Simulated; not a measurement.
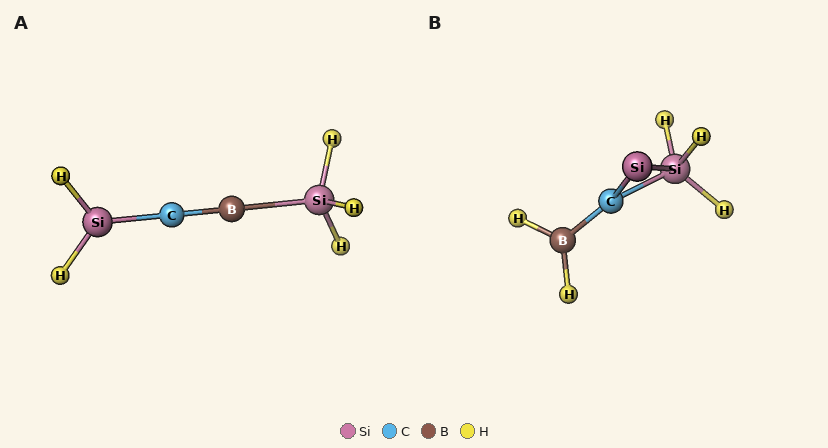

2 stationary structures of one formula. Geometries: PBE0-D4/def2-TZVP. Electronic energies: RHF-CCSD(T) (frozen core)/def2-TZVPP, without zero-point energy. No frequency run is at hand to confirm each as a minimum. Each is one conformer, not always the lowest.

**Rank them by energy, lowest first.**

B is lowest; A lies 80.3 kJ/mol above it.

Give E(B) − E(A) in kJ/mol at these levels too: PBE0-D4/def2-TZVP; B3LYP-D4/def2-TZVPP; PBE0-D4/def2-TZVPP; r2SCAN-D4/def2-TZVPP; ωB97M-V/def2-TZVPP; PBE-D4/def2-TZVPP; RHF-CCSD(T) (frozen core)/def2-TZVPP.

| level | E(B) − E(A) (kJ/mol) |
| --- | --- |
| PBE0-D4/def2-TZVP | −94.4 |
| B3LYP-D4/def2-TZVPP | −73.5 |
| PBE0-D4/def2-TZVPP | −94.7 |
| r2SCAN-D4/def2-TZVPP | −82.4 |
| ωB97M-V/def2-TZVPP | −98.2 |
| PBE-D4/def2-TZVPP | −89.1 |
| RHF-CCSD(T) (frozen core)/def2-TZVPP | −80.3 |

Timing: 14 timed runs behind this (inputs of 9 atoms) took 2 s to 2.1 min of wall time each (median 4.4 s), on 2 threads of Arm Neoverse V2. The hosts were shared, so the times are rough. The program was a development build.
